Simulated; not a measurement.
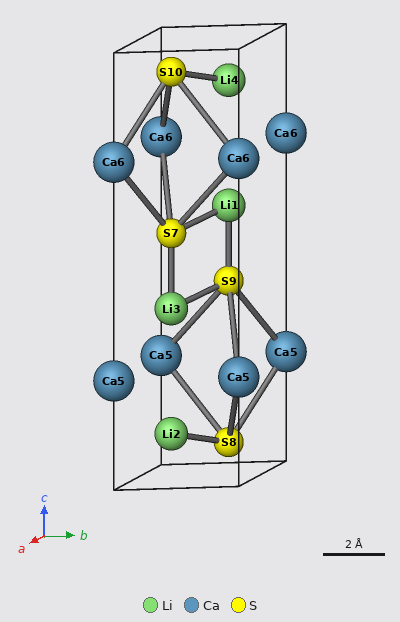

The input geometry (ball-and-stick view of the cell of the calculation, seen slightly off an axis; atoms are numbered from 1 in the order of the input). An atom can appear more than once, as a periodic image.

# Geometry relaxation, with input and output: Li₂CaS₂ (part 1 of 2)

System: Li₂CaS₂ (P6₃/mmc, 10 atoms in the cell).
Method: DFT, PBEsol, plane waves, PAW, no spin polarisation.

The structure was built on a prototype by a generator; it need not be a known phase. Figures and captions count atoms from 1; the log counts them from 0 in places.

What the program printed
```
Engine: dft, aarch64-unknown-linux-gnu
Pseudopotentials: kind: paw
Pseudopotential: Li, paw, valence charge 3, recommended cutoff 420 eV (normal), Li.paw
Pseudopotential: Ca, paw, valence charge 10, recommended cutoff 420 eV (normal), Ca.paw
Pseudopotential: S, paw, valence charge 6, recommended cutoff 420 eV (normal), S.paw
Functional definition: PBEsol
  exchange = pbesol_x
  correlation = pbesol_c
Crystal: 10 atoms, lattice volume = 218.944 Å³
Basis set: ecut = 420 eV, 4225 PW (Γ), exchange–correlation on 60×60×200 points (8 copies of the dense FFT grid, shifted against one another)
Bands: 38, of which v1, the nominal top of the filled ones, is band 28 counted from 1 (27 counted from 0)
Symmetry: 24 space group operations
Space group: P63/mmc (ITA 194), of the structure as read, at distance tolerance 6.0e-5 Å
k-points: 14 of 72
Non-local potential: Li, projectors of the file, l = 0: 3, l = 1: 2, l = 2: 1
Non-local potential: Ca, projectors of the file, l = 0: 3, l = 1: 2, l = 2: 2
Non-local potential: S, projectors of the file, l = 0: 2, l = 1: 2, l = 2: 2
PAW form: soft (Blöchl's): semilocal exchange-correlation on the pseudo side does not see the compensation charge
PAW frozen core: Ca, regenerated for the run's functional, and the local potential with it (the file was generated under x = pbe(κ = 0.804, μ = 0.2195149727645171), c = pbe(β = 0.06672455060314922))
PAW frozen core: S, regenerated for the run's functional, and the local potential with it (the file was generated under x = pbe(κ = 0.804, μ = 0.2195149727645171), c = pbe(β = 0.06672455060314922))
PAW one-centre angular grid: Li, 110 points (default); XC on 64 Gauss nodes
PAW one-centre angular grid: Ca, 110 points (default); XC on 64 Gauss nodes
PAW one-centre angular grid: S, 110 points (default); XC on 64 Gauss nodes
Initial density: superposition of atomic densities (neutral atoms: chi_scale 0, normalization atom), corrected by the library's trained network
Initial wavefunctions: pseudopotential atomic-orbital guess
Functional: x = pbesol(κ = 0.804, μ = 0.12345679012345678), c = pbesol(β = 0.046)
SCF iter   1: F=—  HF=-7945.337032 eV  |F-HF|=—  |Δ(HF+E_count)|=         —  Δρ=4.90e-3  dr2=1.52e-1  ethr=1.77e-3  ⟨swp⟩=8.8  Hψ=2825  notcnv=0  defer=6
preconditioner: auto → Resta (q_TF=auto, 2.174 Å⁻¹)  ε∞=6.1  [insulator: Δε(μ)=0.208 eV  Ē_g=6.297 eV  σ=0.030 eV  W_gap=0.53  n_scr=52 (ndim 8)  ℏωp=14.2 eV  f_vac=0.003  D(μ)=4.61/eV (n_scr^D=38)  ε∞_Penn≈6.1]
SCF iter   2: F=—  HF=-7945.318428 eV  |F-HF|=—  |Δ(HF+E_count)|=   1.86e-2  Δρ=2.40e-3  dr2=2.51e-2  ethr=2.72e-4  ⟨swp⟩=1.0  Hψ=644  notcnv=0  defer=43
preconditioner: auto → Kerker (q_TF=auto, 2.174 Å⁻¹)  [metal: Δε(μ)=0.055 eV  Ē_g=6.351 eV  σ=0.030 eV  W_gap=0.43  n_scr=52 (ndim 8)  ℏωp=14.2 eV  f_vac=0.002  D(μ)=3.17/eV (n_scr^D=6)]
SCF iter   3: F=—  HF=-7945.315466 eV  |F-HF|=—  |Δ(HF+E_count)|=   2.96e-3  Δρ=7.94e-4  dr2=5.28e-3  ethr=4.49e-5  ⟨swp⟩=2.0  Hψ=692  notcnv=0  defer=50
SCF iter   4: F=—  HF=-7945.315155 eV  |F-HF|=—  |Δ(HF+E_count)|=   3.11e-4  Δρ=5.02e-4  dr2=2.01e-3  ethr=9.43e-6  ⟨swp⟩=2.0  Hψ=563  notcnv=0  defer=50
SCF iter   5: F=—  HF=-7945.314966 eV  |F-HF|=—  |Δ(HF+E_count)|=   1.89e-4  Δρ=1.52e-4  dr2=1.36e-4  ethr=3.60e-6  ⟨swp⟩=1.5  Hψ=494  notcnv=0  defer=50
SCF iter   6: F=—  HF=-7945.314970 eV  |F-HF|=—  |Δ(HF+E_count)|=   3.93e-6  Δρ=4.15e-5  dr2=9.77e-6  ethr=2.42e-7  ⟨swp⟩=2.2  Hψ=612  notcnv=0  defer=50
SCF iter   7: F=—  HF=-7945.314779 eV  |F-HF|=—  |Δ(HF+E_count)|=   1.91e-4  Δρ=1.08e-5  dr2=1.18e-6  ethr=1.74e-8  ⟨swp⟩=2.1  Hψ=727  notcnv=0  defer=50
SCF iter   8: F=—  HF=-7945.314779 eV  |F-HF|=—  |Δ(HF+E_count)|=   2.21e-7  Δρ=3.58e-6  dr2=1.52e-7  ethr=2.11e-9  ⟨swp⟩=1.9  Hψ=549  notcnv=0  defer=50
SCF iter   9: F=-7945.314779 eV  HF=-7945.314779 eV  |F-HF|=2.02e-8  |Δ(HF+E_count)|=   5.28e-9  Δρ=1.33e-6  dr2=2.31e-8  ethr=1.79e-10  ⟨swp⟩=3.7  Hψ=1416  notcnv=0
SCF 1 converged in 9 iterations: F = -7945.314779 eV  dr2 = 2.31e-8
  greatest PAW one-centre occupation: 1.000 electrons in one spin orbital (limit 2), on the Li atom at site 3 (counted from 0), in its partial waves of l = 0
relax step   1: F+E_penalty+E_count = -7945.31477907 eV  Δ(F+E_penalty+E_count) = +0.000e0 eV  max|allowed force component| = 3.225e0 eV/Å  Δτ_max = 0.0000 Å  P = -4.022 GPa  Ω = 218.944 Å³  (9 SCF iters, dr2 threshold 1.00e-7 eV, accepted)
Crystal: 10 atoms, lattice volume = 214.476 Å³
Basis set: ecut = 420 eV, 4123 PW (Γ), exchange–correlation on 60×60×200 points (8 copies of the dense FFT grid, shifted against one another)
Initial density: handed on by an earlier stage of this run
Initial wavefunctions: those handed on with the density
iter 1 solved again at ethr=1.88e-3 eV; its pass at ethr=3.10e-3 eV (dr2=1.05e0 eV) is discarded
SCF iter   1: F=—  HF=-7948.647430 eV  |F-HF|=—  |Δ(HF+E_count)|=         —  Δρ=1.04e-2  dr2=1.02e0  ethr=1.88e-3  ⟨swp⟩=1.1  Hψ=2484  notcnv=0
preconditioner: auto → Resta (q_TF=auto, 2.181 Å⁻¹)  ε∞=5.1  [insulator: Δε(μ)=0.972 eV  Ē_g=7.068 eV  σ=0.030 eV  W_gap=1.00  n_scr=38 (ndim 8)  ℏωp=14.3 eV  f_vac=0.002  D(μ)=0.00/eV (n_scr^D=0)  ε∞_Penn≈5.1]
SCF iter   2: F=—  HF=-7948.502147 eV  |F-HF|=—  |Δ(HF+E_count)|=   1.45e-1  Δρ=4.16e-3  dr2=7.02e-2  ethr=1.82e-3  ⟨swp⟩=2.4  Hψ=708  notcnv=0
SCF iter   3: F=—  HF=-7948.495386 eV  |F-HF|=—  |Δ(HF+E_count)|=   6.76e-3  Δρ=1.77e-3  dr2=8.36e-3  ethr=1.25e-4  ⟨swp⟩=2.9  Hψ=731  notcnv=0  defer=5
SCF iter   4: F=—  HF=-7948.495603 eV  |F-HF|=—  |Δ(HF+E_count)|=   2.17e-4  Δρ=2.56e-4  dr2=2.62e-4  ethr=1.49e-5  ⟨swp⟩=1.5  Hψ=563  notcnv=0  defer=3
SCF iter   5: F=—  HF=-7948.495642 eV  |F-HF|=—  |Δ(HF+E_count)|=   3.93e-5  Δρ=6.61e-5  dr2=1.09e-5  ethr=4.69e-7  ⟨swp⟩=2.0  Hψ=691  notcnv=0  defer=3
SCF iter   6: F=-7948.495644 eV  HF=-7948.495644 eV  |F-HF|=2.38e-7  |Δ(HF+E_count)|=   1.65e-6  Δρ=1.59e-5  dr2=5.33e-7  ethr=1.79e-9  ⟨swp⟩=4.9  Hψ=1800  notcnv=0
SCF 2 converged in 6 iterations: F = -7948.495644 eV  dr2 = 5.33e-7
relax step   2: F+E_penalty+E_count = -7948.49564416 eV  Δ(F+E_penalty+E_count) = -3.181e0 eV  max|allowed force component| = 2.982e0 eV/Å  Δτ_max = 0.1950 Å  P = -4.729 GPa  Ω = 214.476 Å³  energy of the carried Pulay correction = +6.900e-5 eV  (6 SCF iters, dr2 threshold 1.00e-6 eV, accepted)
Crystal: 10 atoms, lattice volume = 205.390 Å³
Basis set: ecut = 420 eV, 3923 PW (Γ), exchange–correlation on 60×60×200 points (8 copies of the dense FFT grid, shifted against one another)
iter 1 solved again at ethr=3.52e-4 eV; its pass at ethr=3.10e-3 eV (dr2=1.97e-1 eV) is discarded
SCF iter   1: F=—  HF=-7951.451610 eV  |F-HF|=—  |Δ(HF+E_count)|=         —  Δρ=7.50e-3  dr2=2.00e-1  ethr=3.52e-4  ⟨swp⟩=2.1  Hψ=2544  notcnv=0
preconditioner: auto → Resta (q_TF=auto, 2.197 Å⁻¹)  ε∞=4.8  [insulator: Δε(μ)=1.582 eV  Ē_g=7.521 eV  σ=0.030 eV  W_gap=1.00  n_scr=38 (ndim 8)  ℏωp=14.7 eV  f_vac=0.003  D(μ)=0.00/eV (n_scr^D=0)  ε∞_Penn≈4.8]
SCF iter   2: F=—  HF=-7951.418675 eV  |F-HF|=—  |Δ(HF+E_count)|=   3.29e-2  Δρ=3.68e-3  dr2=2.84e-2  ethr=3.52e-4  ⟨swp⟩=2.2  Hψ=694  notcnv=0
SCF iter   3: F=—  HF=-7951.415660 eV  |F-HF|=—  |Δ(HF+E_count)|=   3.02e-3  Δρ=1.12e-3  dr2=3.39e-3  ethr=5.07e-5  ⟨swp⟩=2.9  Hψ=877  notcnv=0  defer=1
SCF iter   4: F=—  HF=-7951.415822 eV  |F-HF|=—  |Δ(HF+E_count)|=   1.63e-4  Δρ=2.12e-4  dr2=1.46e-4  ethr=6.05e-6  ⟨swp⟩=2.1  Hψ=753  notcnv=0  defer=1
SCF iter   5: F=—  HF=-7951.415810 eV  |F-HF|=—  |Δ(HF+E_count)|=   1.26e-5  Δρ=5.18e-5  dr2=8.06e-6  ethr=2.60e-7  ⟨swp⟩=2.9  Hψ=829  notcnv=0  defer=1
SCF iter   6: F=-7951.415815 eV  HF=-7951.415815 eV  |F-HF|=4.31e-7  |Δ(HF+E_count)|=   5.31e-6  Δρ=9.66e-6  dr2=2.77e-7  ethr=1.79e-9  ⟨swp⟩=4.2  Hψ=1720  notcnv=0
SCF 3 converged in 6 iterations: F = -7951.415815 eV  dr2 = 2.77e-7
relax step   3: F+E_penalty+E_count = -7951.41581549 eV  Δ(F+E_penalty+E_count) = -2.920e0 eV  max|allowed force component| = 2.419e0 eV/Å  Δτ_max = 0.1999 Å  P = -4.369 GPa  Ω = 205.390 Å³  energy of the carried Pulay correction = +2.138e-4 eV  (6 SCF iters, dr2 threshold 1.00e-6 eV, accepted)
Crystal: 10 atoms, lattice volume = 195.660 Å³
Basis set: ecut = 420 eV, 3825 PW (Γ), exchange–correlation on 60×60×200 points (8 copies of the dense FFT grid, shifted against one another)
iter 1 solved again at ethr=1.93e-4 eV; its pass at ethr=3.10e-3 eV (dr2=1.08e-1 eV) is discarded
SCF iter   1: F=—  HF=-7953.669684 eV  |F-HF|=—  |Δ(HF+E_count)|=         —  Δρ=6.75e-3  dr2=1.11e-1  ethr=1.93e-4  ⟨swp⟩=2.4  Hψ=2658  notcnv=0  defer=2
preconditioner: auto → Resta (q_TF=auto, 2.215 Å⁻¹)  ε∞=4.4  [insulator: Δε(μ)=1.935 eV  Ē_g=8.133 eV  σ=0.030 eV  W_gap=1.00  n_scr=38 (ndim 8)  ℏωp=15.0 eV  f_vac=0.004  D(μ)=0.00/eV (n_scr^D=0)  ε∞_Penn≈4.4]
SCF iter   2: F=—  HF=-7953.647267 eV  |F-HF|=—  |Δ(HF+E_count)|=   2.24e-2  Δρ=3.41e-3  dr2=2.41e-2  ethr=1.93e-4  ⟨swp⟩=2.3  Hψ=807  notcnv=0
SCF iter   3: F=—  HF=-7953.642437 eV  |F-HF|=—  |Δ(HF+E_count)|=   4.83e-3  Δρ=8.08e-4  dr2=2.06e-3  ethr=4.31e-5  ⟨swp⟩=2.6  Hψ=859  notcnv=0
SCF iter   4: F=—  HF=-7953.642335 eV  |F-HF|=—  |Δ(HF+E_count)|=   1.03e-4  Δρ=2.23e-4  dr2=1.54e-4  ethr=3.67e-6  ⟨swp⟩=2.0  Hψ=712  notcnv=0
SCF iter   5: F=—  HF=-7953.642230 eV  |F-HF|=—  |Δ(HF+E_count)|=   1.05e-4  Δρ=6.85e-5  dr2=1.46e-5  ethr=2.75e-7  ⟨swp⟩=2.1  Hψ=717  notcnv=0
SCF iter   6: F=-7953.642240 eV  HF=-7953.642239 eV  |F-HF|=4.31e-7  |Δ(HF+E_count)|=   9.34e-6  Δρ=1.12e-5  dr2=3.58e-7  ethr=1.79e-9  ⟨swp⟩=3.0  Hψ=2070  notcnv=0
SCF 4 converged in 6 iterations: F = -7953.642240 eV  dr2 = 3.58e-7
relax step   4: F+E_penalty+E_count = -7953.64223980 eV  Δ(F+E_penalty+E_count) = -2.226e0 eV  max|allowed force component| = 1.580e0 eV/Å  Δτ_max = 0.1967 Å  P = -3.194 GPa  Ω = 195.660 Å³  energy of the carried Pulay correction = +3.759e-4 eV  (6 SCF iters, dr2 threshold 1.00e-6 eV, accepted)
Crystal: 10 atoms, lattice volume = 186.118 Å³
Basis set: ecut = 420 eV, 3669 PW (Γ), exchange–correlation on 60×60×200 points (8 copies of the dense FFT grid, shifted against one another)
iter 1 solved again at ethr=3.16e-4 eV; its pass at ethr=3.10e-3 eV (dr2=1.77e-1 eV) is discarded
SCF iter   1: F=—  HF=-7955.165941 eV  |F-HF|=—  |Δ(HF+E_count)|=         —  Δρ=8.06e-3  dr2=1.81e-1  ethr=3.16e-4  ⟨swp⟩=1.6  Hψ=2703  notcnv=0
preconditioner: auto → Resta (q_TF=auto, 2.233 Å⁻¹)  ε∞=4.1  [insulator: Δε(μ)=2.260 eV  Ē_g=8.734 eV  σ=0.030 eV  W_gap=1.00  n_scr=38 (ndim 8)  ℏωp=15.4 eV  f_vac=0.002  D(μ)=0.00/eV (n_scr^D=0)  ε∞_Penn≈4.1]
SCF iter   2: F=—  HF=-7955.128977 eV  |F-HF|=—  |Δ(HF+E_count)|=   3.70e-2  Δρ=3.96e-3  dr2=3.41e-2  ethr=3.16e-4  ⟨swp⟩=2.3  Hψ=814  notcnv=0
SCF iter   3: F=—  HF=-7955.122030 eV  |F-HF|=—  |Δ(HF+E_count)|=   6.95e-3  Δρ=8.95e-4  dr2=2.15e-3  ethr=6.09e-5  ⟨swp⟩=2.9  Hψ=879  notcnv=0
SCF iter   4: F=—  HF=-7955.121848 eV  |F-HF|=—  |Δ(HF+E_count)|=   1.81e-4  Δρ=1.88e-4  dr2=8.75e-5  ethr=3.83e-6  ⟨swp⟩=2.9  Hψ=994  notcnv=0
SCF iter   5: F=—  HF=-7955.121910 eV  |F-HF|=—  |Δ(HF+E_count)|=   6.16e-5  Δρ=6.23e-5  dr2=1.15e-5  ethr=1.56e-7  ⟨swp⟩=2.0  Hψ=702  notcnv=0
SCF iter   6: F=-7955.121916 eV  HF=-7955.121915 eV  |F-HF|=2.40e-7  |Δ(HF+E_count)|=   5.35e-6  Δρ=1.20e-5  dr2=3.34e-7  ethr=1.79e-9  ⟨swp⟩=3.0  Hψ=2082  notcnv=0
SCF 5 converged in 6 iterations: F = -7955.121916 eV  dr2 = 3.34e-7
relax step   5: F+E_penalty+E_count = -7955.12191556 eV  Δ(F+E_penalty+E_count) = -1.480e0 eV  max|allowed force component| = 6.210e-1 eV/Å  Δτ_max = 0.1973 Å  P = -1.198 GPa  Ω = 186.118 Å³  energy of the carried Pulay correction = +5.425e-4 eV  (6 SCF iters, dr2 threshold 1.00e-6 eV, accepted)
Crystal: 10 atoms, lattice volume = 181.886 Å³
Basis set: ecut = 420 eV, 3621 PW (Γ), exchange–correlation on 60×60×200 points (8 copies of the dense FFT grid, shifted against one another)
iter 1 solved again at ethr=3.27e-4 eV; its pass at ethr=3.10e-3 eV (dr2=1.83e-1 eV) is discarded
SCF iter   1: F=—  HF=-7955.476312 eV  |F-HF|=—  |Δ(HF+E_count)|=         —  Δρ=6.56e-3  dr2=1.85e-1  ethr=3.27e-4  ⟨swp⟩=1.8  Hψ=2655  notcnv=0
preconditioner: auto → Resta (q_TF=auto, 2.242 Å⁻¹)  ε∞=4.0  [insulator: Δε(μ)=2.685 eV  Ē_g=8.955 eV  σ=0.030 eV  W_gap=1.00  n_scr=38 (ndim 8)  ℏωp=15.6 eV  f_vac=0.001  D(μ)=0.00/eV (n_scr^D=0)  ε∞_Penn≈4.0]
SCF iter   2: F=—  HF=-7955.443276 eV  |F-HF|=—  |Δ(HF+E_count)|=   3.30e-2  Δρ=3.13e-3  dr2=2.44e-2  ethr=3.27e-4  ⟨swp⟩=3.0  Hψ=839  notcnv=0
SCF iter   3: F=—  HF=-7955.439986 eV  |F-HF|=—  |Δ(HF+E_count)|=   3.29e-3  Δρ=8.50e-4  dr2=1.59e-3  ethr=4.35e-5  ⟨swp⟩=2.4  Hψ=828  notcnv=0
SCF iter   4: F=—  HF=-7955.439855 eV  |F-HF|=—  |Δ(HF+E_count)|=   1.31e-4  Δρ=1.28e-4  dr2=3.68e-5  ethr=2.85e-6  ⟨swp⟩=2.8  Hψ=964  notcnv=0
SCF iter   5: F=—  HF=-7955.439869 eV  |F-HF|=—  |Δ(HF+E_count)|=   1.39e-5  Δρ=4.25e-5  dr2=4.34e-6  ethr=6.57e-8  ⟨swp⟩=2.1  Hψ=728  notcnv=0
SCF iter   6: F=-7955.439871 eV  HF=-7955.439871 eV  |F-HF|=5.82e-8  |Δ(HF+E_count)|=   1.87e-6  Δρ=7.66e-6  dr2=1.28e-7  ethr=1.79e-9  ⟨swp⟩=4.1  Hψ=1597  notcnv=0
SCF 6 converged in 6 iterations: F = -7955.439871 eV  dr2 = 1.28e-7
relax step   6: F+E_penalty+E_count = -7955.43987128 eV  Δ(F+E_penalty+E_count) = -3.180e-1 eV  max|allowed force component| = 4.717e-2 eV/Å  Δτ_max = 0.1982 Å  P = -0.369 GPa  Ω = 181.886 Å³  energy of the carried Pulay correction = +6.189e-4 eV  (6 SCF iters, dr2 threshold 1.00e-6 eV, accepted)
Crystal: 10 atoms, lattice volume = 180.402 Å³
Basis set: ecut = 420 eV, 3585 PW (Γ), exchange–correlation on 60×60×200 points (8 copies of the dense FFT grid, shifted against one another)
iter 1 solved again at ethr=9.01e-6 eV; its pass at ethr=3.10e-3 eV (dr2=5.04e-3 eV) is discarded
SCF iter   1: F=—  HF=-7955.450730 eV  |F-HF|=—  |Δ(HF+E_count)|=         —  Δρ=9.90e-4  dr2=5.03e-3  ethr=9.01e-6  ⟨swp⟩=2.4  Hψ=2582  notcnv=0
preconditioner: auto → Resta (q_TF=auto, 2.245 Å⁻¹)  ε∞=4.0  [insulator: Δε(μ)=2.568 eV  Ē_g=8.982 eV  σ=0.030 eV  W_gap=1.00  n_scr=38 (ndim 8)  ℏωp=15.6 eV  f_vac=0.003  D(μ)=0.00/eV (n_scr^D=0)  ε∞_Penn≈4.0]
SCF iter   2: F=—  HF=-7955.449586 eV  |F-HF|=—  |Δ(HF+E_count)|=   1.14e-3  Δρ=5.20e-4  dr2=9.60e-4  ethr=8.99e-6  ⟨swp⟩=2.0  Hψ=653  notcnv=0
SCF iter   3: F=—  HF=-7955.449324 eV  |F-HF|=—  |Δ(HF+E_count)|=   2.62e-4  Δρ=1.41e-4  dr2=6.82e-5  ethr=1.71e-6  ⟨swp⟩=2.1  Hψ=669  notcnv=0
SCF iter   4: F=—  HF=-7955.449316 eV  |F-HF|=—  |Δ(HF+E_count)|=   7.63e-6  Δρ=2.84e-5  dr2=1.97e-6  ethr=1.22e-7  ⟨swp⟩=2.1  Hψ=722  notcnv=0
SCF iter   5: F=-7955.449317 eV  HF=-7955.449317 eV  |F-HF|=3.35e-8  |Δ(HF+E_count)|=   7.49e-7  Δρ=4.97e-6  dr2=5.14e-8  ethr=1.79e-9  ⟨swp⟩=4.0  Hψ=1564  notcnv=0
SCF 7 converged in 5 iterations: F = -7955.449317 eV  dr2 = 5.14e-8
relax step   7: F+E_penalty+E_count = -7955.44931725 eV  Δ(F+E_penalty+E_count) = -9.446e-3 eV  max|allowed force component| = 4.021e-2 eV/Å  Δτ_max = 0.0131 Å  P = +0.043 GPa  Ω = 180.402 Å³  energy of the carried Pulay correction = +6.461e-4 eV  (5 SCF iters, dr2 threshold 1.00e-6 eV, accepted)
Crystal: 10 atoms, lattice volume = 180.450 Å³
iter 1 solved again at ethr=3.19e-7 eV; its pass at ethr=3.10e-3 eV (dr2=1.79e-4 eV) is discarded
SCF iter   1: F=—  HF=-7955.449766 eV  |F-HF|=—  |Δ(HF+E_count)|=         —  Δρ=1.49e-4  dr2=1.72e-4  ethr=3.19e-7  ⟨swp⟩=2.1  Hψ=2138  notcnv=0
preconditioner: auto → Resta (q_TF=auto, 2.245 Å⁻¹)  ε∞=4.0  [insulator: Δε(μ)=2.568 eV  Ē_g=8.977 eV  σ=0.030 eV  W_gap=1.00  n_scr=38 (ndim 8)  ℏωp=15.6 eV  f_vac=0.004  D(μ)=0.00/eV (n_scr^D=0)  ε∞_Penn≈4.0]
SCF iter   2: F=—  HF=-7955.449734 eV  |F-HF|=—  |Δ(HF+E_count)|=   3.17e-5  Δρ=7.28e-5  dr2=2.16e-5  ethr=3.07e-7  ⟨swp⟩=2.0  Hψ=646  notcnv=0
SCF iter   3: F=—  HF=-7955.449728 eV  |F-HF|=—  |Δ(HF+E_count)|=   5.74e-6  Δρ=2.02e-5  dr2=1.30e-6  ethr=3.85e-8  ⟨swp⟩=2.0  Hψ=665  notcnv=0
SCF iter   4: F=-7955.449728 eV  HF=-7955.449728 eV  |F-HF|=1.12e-8  |Δ(HF+E_count)|=   2.64e-7  Δρ=4.91e-6  dr2=4.67e-8  ethr=1.80e-10  ⟨swp⟩=3.0  Hψ=2053  notcnv=0
SCF 8 converged in 4 iterations: F = -7955.449728 eV  dr2 = 4.67e-8
relax step   8: F+E_penalty+E_count = -7955.44972821 eV  Δ(F+E_penalty+E_count) = -4.110e-4 eV  max|allowed force component| = 5.536e-3 eV/Å  Δτ_max = 0.0054 Å  P = -0.003 GPa  Ω = 180.450 Å³  energy of the carried Pulay correction = +6.452e-4 eV  (4 SCF iters, dr2 threshold 1.01e-7 eV, accepted)
Basis set: ecut = 420 eV, 3585 PW (Γ), exchange–correlation on 54×54×192 points (8 copies of the dense FFT grid, shifted against one another)
Initial wavefunctions: pseudopotential atomic-orbital guess (no wavefunctions were taken with the density)
iter 1 solved again at ethr=3.62e-6 eV; its pass at ethr=3.10e-3 eV (dr2=2.03e-3 eV) is discarded
SCF iter   1: F=—  HF=-7955.448891 eV  |F-HF|=—  |Δ(HF+E_count)|=         —  Δρ=5.13e-5  dr2=5.69e-7  ethr=3.62e-6  ⟨swp⟩=2.4  Hψ=3819  notcnv=0
eigensolver tolerance schedule: the retry pair's looser diagonalisation over-reported the residual by 3566.02 of it (diagonalisation noise at an unbounded share of the residual, at the tolerance the schedule requests for it); recorded, not acted on — ethr = c·dr2/N_el stays at c = 1.0e-1
preconditioner: auto → Resta (q_TF=auto, 2.245 Å⁻¹)  ε∞=4.0  [insulator: Δε(μ)=2.564 eV  Ē_g=8.973 eV  σ=0.030 eV  W_gap=1.00  n_scr=38 (ndim 8)  ℏωp=15.6 eV  f_vac=0.004  D(μ)=0.00/eV (n_scr^D=0)  ε∞_Penn≈4.0]
SCF iter   2: F=—  HF=-7955.448907 eV  |F-HF|=—  |Δ(HF+E_count)|=   1.61e-5  Δρ=2.69e-5  dr2=1.64e-7  ethr=1.02e-9  ⟨swp⟩=3.3  Hψ=1123  notcnv=0
SCF iter   3: F=—  HF=-7955.448908 eV  |F-HF|=—  |Δ(HF+E_count)|=   8.13e-7  Δρ=2.68e-6  dr2=4.20e-9  ethr=2.93e-10  ⟨swp⟩=2.0  Hψ=918  notcnv=0
SCF iter   4: F=—  HF=-7955.448908 eV  |F-HF|=—  |Δ(HF+E_count)|=   4.88e-9  Δρ=4.76e-7  dr2=2.89e-10  ethr=7.50e-12  ⟨swp⟩=2.0  Hψ=700  notcnv=0
SCF iter   5: F=-7955.448908 eV  HF=-7955.448908 eV  |F-HF|=1.09e-11  |Δ(HF+E_count)|=  2.16e-10  Δρ=9.65e-8  dr2=1.84e-11  ethr=1.00e-12  ⟨swp⟩=4.0  Hψ=1635  notcnv=0
SCF 9 converged in 5 iterations: F = -7955.448908 eV  dr2 = 1.84e-11
relax step   9: F+E_penalty+E_count = -7955.44890828 eV  Δ(F+E_penalty+E_count) = +8.199e-4 eV  max|allowed force component| = 5.525e-3 eV/Å  Δτ_max = 0.0000 Å  P = -0.001 GPa  Ω = 180.450 Å³  stress off target by 2.46e-3 GPa  SCF on the basis re-selected at this cell (its energy is not comparable with the rows above)  (5 SCF iters)
```

Time and hardware: the PBEsol relaxation behind this (10 atoms in its input) took 11 s (wall time) on 4 threads of Arm Neoverse V2, with a peak memory of 0.54 GiB. The command was `dft run input.yaml --threads 4 --pin off --max-ram 4608MiB --backend cpu --events-out ev --progress --plain --runs-dir out`. The host was shared, and the program was a development build.
